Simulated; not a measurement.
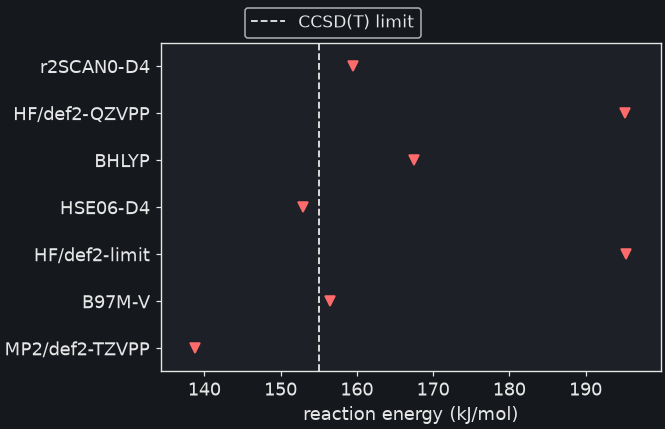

Electronic reaction energy of CdBrCl ([Cl][Cd][Br]) + CH₄ (C) → CH₃CdCl ([CH3][Cd][Cl]) + HBr (Br) (SMILES in brackets) at several levels (functionals in def2-TZVPP unless a basis is named), isolated molecules at PBE0-D4 triple-zeta geometries, minima by their frequencies, no zero-point or thermal terms. The line is frozen-core CCSD(T) at the basis limit (MP2 extrapolated from triple and quadruple zeta, plus CCSD(T) less MP2 in a smaller set). No dispersion term is added to BHLYP. The distance of MP2/def2-TZVPP to the limit includes basis error. Core potentials past Kr. The limit lies 11.6 kJ/mol from CCSD(T)/def2-TZVPP, so the line itself is uncertain by a part of that.

**What do zero-point energy and temperature add?**

Zero-point change −10.3 kJ/mol; at 298.15 K and 1 bar the CCSD(T) limit plus thermal terms gives an enthalpy of reaction of 144.3 and a free energy of 141.7 kJ/mol (harmonic PBE0-D4 modes, ideal gas).

**Give the values.**

```csv
level,kJ/mol,less CCSD(T) limit
r2SCAN0-D4,159.4,4.4
HF/def2-QZVPP,195.2,40.1
BHLYP,167.5,12.4
HSE06-D4,152.9,−2.1
HF/def2-limit,195.4,40.3
B97M-V,156.4,1.4
MP2/def2-TZVPP,138.8,−16.3
CCSD(T) limit,155.1,0.0
```

Caveats: no scalar relativity up to krypton; outer-core shells are correlated without core-valence functions, which makes the correlated values less sure.
